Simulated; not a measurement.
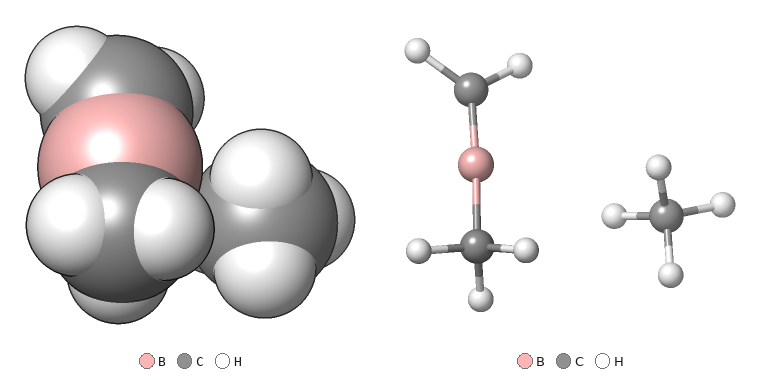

Both panels show the same species.

The computed structure is the end point of a PBE0-D4/def2-TZVP optimisation.

Description:

Formula C₃H₉B. Judged by distances it falls into 2 fragments: C2H5B, CH4. The point group is Cs. Coordination: 1 B linear; 2 C tetrahedral; 1 C trigonal planar.

Run time: a run of the PBE0-D4/def2-TZVP calculation behind this (13 atoms in its input) needed 69 s on 4 threads of Arm Neoverse V1. The host was shared, so the time is rough. The program was a development build.
